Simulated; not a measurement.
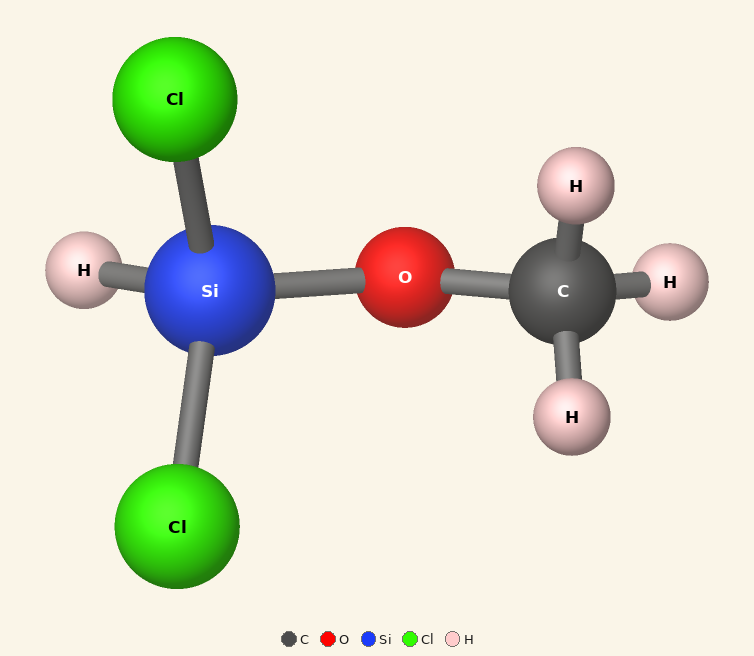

Ball-and-stick drawing of a structure.

The computed structure is the end point of a PBE-D4/def2-SVP optimisation. No frequency run is at hand to confirm it as a minimum.

### What is the molecular formula?

CH₄Cl₂OSi, 9 atoms: 1 carbon, 4 hydrogen, 2 chlorine, 1 oxygen and 1 silicon.

### How many bonds of each kind are drawn?

3 C–H, 2 Cl–Si, 1 C–O, 1 O–Si, 1 Si–H.

Cost: a run of the calculation behind this (9 atoms in its input) needed 8 s (wall time) on 4 threads of Arm Neoverse V1. The host was shared, and the program was a development build.
